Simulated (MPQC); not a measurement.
# One shape, several levels: CH3BO (SMILES [BH3-]C#[O+])

Aim: a comparison of 5 runs (HF/STO-3G, HF/3-21G, HF/def2-SVP, B3LYP/6-31G**, PBE0/def2-SVP) of CH3BO. 

The results are computed with MPQC 2.3.1.

### 1 The molecule

The species is CH3BO (6 atoms), meant as a singlet with charge 0. SMILES: `[BH3-]C#[O+]`. The shape is that of a GFN2-xTB optimisation.

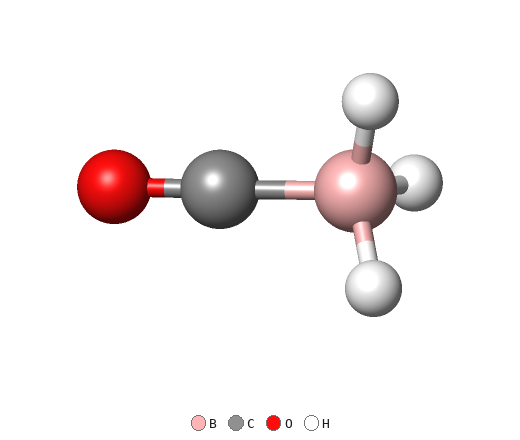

The structure, seen from a chosen angle (boron pink, carbon grey, oxygen red, hydrogen white).

### 2 Energy and gradient at HF/STO-3G (run 1)

Input file job.in:

```
molecule<Molecule>: (
    symmetry = c1
    unit = angstrom
    { atoms geometry } = {
        B  [ -0.267820     0.395530    -0.192970 ]
        C  [ 0.482140    -0.749160     0.351570 ]
        O  [ 1.081050    -1.621230     0.782350 ]
        H  [ -1.421210     0.151210    -0.065180 ]
        H  [ 0.052740     0.493160    -1.331590 ]
        H  [ 0.073090     1.330480     0.455820 ]
    }
)
basis<GaussianBasisSet>: (
    name = "STO-3G"
    molecule = $:molecule
    basisdir = "."
    puream = yes
)
mpqc: (
    checkpoint = no
    savestate = no
    restart = no
    do_energy = yes
    do_gradient = yes
    optimize = no
    mole<CLHF>: (
        molecule = $:molecule
        basis = $:basis
        total_charge = 0
        memory = 1000000000
        print_evals = yes
        print_npa = yes
        maxiter = 120
        value_accuracy = 1e-08
        guess_wavefunction<CLHF>: (
            molecule = $:molecule
            total_charge = 0
            memory = 1000000000
            value_accuracy = 1e-3
            basis<GaussianBasisSet>: (
                name = "STO-2G"
                molecule = $:molecule
            )
        )
    )
)
```

The basis set STO-3G is read from a file made from the Basis Set Exchange's data (not shown).

Run with:

```sh
$ mpqc -o job.out job.in
```

Output:

```text
MPQC: Massively Parallel Quantum Chemistry
[...]
      CLSCF::init: total charge = 0
[...]
      nbasis = 18
[...]
      iter     1 energy = -132.8212974425 delta = 4.00278e-01
[...]
  LUMO is    12   A =   0.199019
  total scf energy = -137.3232355797
[...]
Value of the MolecularEnergy: -137.3232355797
  Gradient of the MolecularEnergy:
      1    0.0391801156
      2   -0.0613986148
      3    0.0288097247
      4   -0.0248819745
      5    0.0378874107
      6   -0.0181836723
      7   -0.0047171198
      8    0.0078183258
      9   -0.0034492696
     10   -0.0152377683
     11   -0.0004511709
     12    0.0002985698
[...]
      symmetry = c1
[...]
```

It took 0.18 s on 1 thread of Arm Neoverse V1, shared host.

### 3 Energy and gradient at HF/3-21G (run 2)

Input file run.in:

```
molecule<Molecule>: (
   symmetry = c1
   unit = angstrom
   { atoms geometry } = {
      B  [ -0.267820     0.395530    -0.192970 ]
      C  [ 0.482140    -0.749160     0.351570 ]
      O  [ 1.081050    -1.621230     0.782350 ]
      H  [ -1.421210     0.151210    -0.065180 ]
      H  [ 0.052740     0.493160    -1.331590 ]
      H  [ 0.073090     1.330480     0.455820 ]
   }
)
basis<GaussianBasisSet>: (
   name = "3-21G"
   molecule = $:molecule
   basisdir = "."
   puream = yes
)
mpqc: (
   checkpoint = no
   savestate = no
   restart = no
   do_energy = yes
   do_gradient = yes
   optimize = no
   mole<CLHF>: (
      molecule = $:molecule
      basis = $:basis
      total_charge = 0
      memory = 1000000000
      print_evals = yes
      print_npa = yes
      maxiter = 120
      value_accuracy = 1e-08
      guess_wavefunction<CLHF>: (
         molecule = $:molecule
         total_charge = 0
         memory = 1000000000
         value_accuracy = 1e-3
         basis<GaussianBasisSet>: (
            name = "STO-3G"
            molecule = $:molecule
         )
      )
   )
)
```

The basis set 3-21G is read from a file made from the Basis Set Exchange's data (not shown).

Run with:

```sh
$ mpqc run.in > run.out
```

Output:

```text
MPQC: Massively Parallel Quantum Chemistry
[...]
      CLSCF::init: total charge = 0
[...]
      nbasis = 18
[...]
      iter     1 energy = -136.8834659087 delta = 4.00734e-01
[...]
  LUMO is    12   A =   0.097175
  total scf energy = -138.3473676848
[...]
Value of the MolecularEnergy: -138.3473676848
  Gradient of the MolecularEnergy:
      1    0.0211991999
      2   -0.0320874368
      3    0.0154980933
      4   -0.0478997244
      5    0.0699053293
      6   -0.0345788304
      7    0.0228772326
      8   -0.0318095584
      9    0.0163412946
     10    0.0084382888
     11    0.0021090966
     12   -0.0011735630
[...]
      symmetry = c1
[...]
```

Run time: 0.72 s. Hardware: 1 thread of Arm Neoverse V1, shared host.

Runs 3 to 4 aren't shown in full; the table further down has their settings and results.

### 4 Energy and gradient at PBE0/def2-SVP (run 5)

Input file job.in:

```
molecule<Molecule>: (
  symmetry = c1
  unit = angstrom
  { atoms geometry } = {
    B  [ -0.267820 0.395530 -0.192970 ]
    C  [ 0.482140 -0.749160 0.351570 ]
    O  [ 1.081050 -1.621230 0.782350 ]
    H  [ -1.421210 0.151210 -0.065180 ]
    H  [ 0.052740 0.493160 -1.331590 ]
    H  [ 0.073090 1.330480 0.455820 ]
  }
)
basis<GaussianBasisSet>: (
  name = "def2-SVP"
  molecule = $:molecule
  basisdir = "."
  puream = yes
)
mpqc: (
  checkpoint = no
  savestate = no
  restart = no
  do_energy = yes
  do_gradient = yes
  optimize = no
  mole<CLKS>: (
    molecule = $:molecule
    basis = $:basis
    total_charge = 0
    memory = 1000000000
    print_evals = yes
    print_npa = yes
    maxiter = 120
    value_accuracy = 1e-08
    functional<SumDenFunctional>: (
      a0 = 0.25
      coefs = [ 0.75 1 ]
      funcs: [ <PBEXFunctional>: () <PBECFunctional>: () ]
    )
    integrator<RadialAngularIntegrator>: ( grid = xfine )
    guess_wavefunction<CLHF>: (
      molecule = $:molecule
      total_charge = 0
      memory = 1000000000
      value_accuracy = 1e-3
      basis<GaussianBasisSet>: (
        name = "STO-3G"
        molecule = $:molecule
      )
    )
  )
)
```

The basis set def2-SVP is read from a file made from the Basis Set Exchange's data (not shown).

Run with:

```sh
$ mpqc job.in > job.out
```

Output:

```text
MPQC: Massively Parallel Quantum Chemistry
[...]
      CLSCF::init: total charge = 0
[...]
      nbasis = 18
[...]
      iter     1 energy = -136.8834659087 delta = 4.00734e-01
[...]
  Integrated electron density error = 0.000377909345
  iter     1 energy = -139.5084518630 delta = 1.16442e-01
  Integrated electron density error = -0.000022296016
  iter     2 energy = -139.6623995612 delta = 2.48741e-02
[...]
  Integrated electron density error = -0.000000284343
  iter    11 energy = -139.6889766252 delta = 3.64825e-07
  Integrated electron density error = -0.000000284339
  iter    12 energy = -139.6889766252 delta = 3.05217e-08
  Integrated electron density error = -0.000000284339
  iter    13 energy = -139.6889766252 delta = 1.40766e-08
[...]
  LUMO is    12   A =  -0.051136
  total scf energy = -139.6889766252
[...]
  Integrated electron density error = -0.000000288634
  Total Gradient:
[...]
Value of the MolecularEnergy: -139.6889766252
  Gradient of the MolecularEnergy:
      1    0.0064586902
      2   -0.0093165912
      3    0.0047408281
      4   -0.0228700294
      5    0.0322966796
      6   -0.0164329582
      7    0.0120505842
      8   -0.0163741768
      9    0.0085800212
     10    0.0146764508
     11    0.0046480720
     12   -0.0024267474
[...]
        symmetry = c1
[...]
```

It took 29 s on 1 thread of Arm Neoverse V1, shared host; peak memory 0.2 GiB.

### 5 Overview of the runs

```csv
run,level,starting guess,integration grid,energy (Eh),HOMO energy (eV),LUMO energy (eV),HOMO–LUMO gap (eV),wall time
1,HF/STO-3G,STO-2G,–,-137.323236,-11.10,5.42,16.52,0.18 s
2,HF/3-21G,STO-3G,–,-138.347368,-12.80,2.64,15.44,0.72 s
3,HF/def2-SVP,STO-3G,–,-139.022059,-12.90,2.63,15.53,4.5 s
4,B3LYP/6-31G** (spherical functions),huckel STO-3G,xfine,-139.969222,-9.22,-1.49,7.73,30 s
5,PBE0/def2-SVP,STO-3G,xfine,-139.688977,-9.57,-1.39,8.18,29 s
```

### 6 Outcome

```
                       quantity          value
            run 5: total energy  -139.68898 Eh
             run 5: HOMO energy       -9.57 eV
             run 5: LUMO energy       -1.39 eV
           run 5: HOMO–LUMO gap        8.18 eV
run 5: largest force on an atom     2.203 eV/Å
```

**Reading.** The HOMO–LUMO gap runs from 7.73 eV (B3LYP/6-31G**) to 16.52 eV (HF/STO-3G). The two ends differ in method and basis. Totals of different functionals can't be ranked against each other. In run 1 the basis is minimal, so the values are rough. All runs together took 65 s, the longest 30 s.
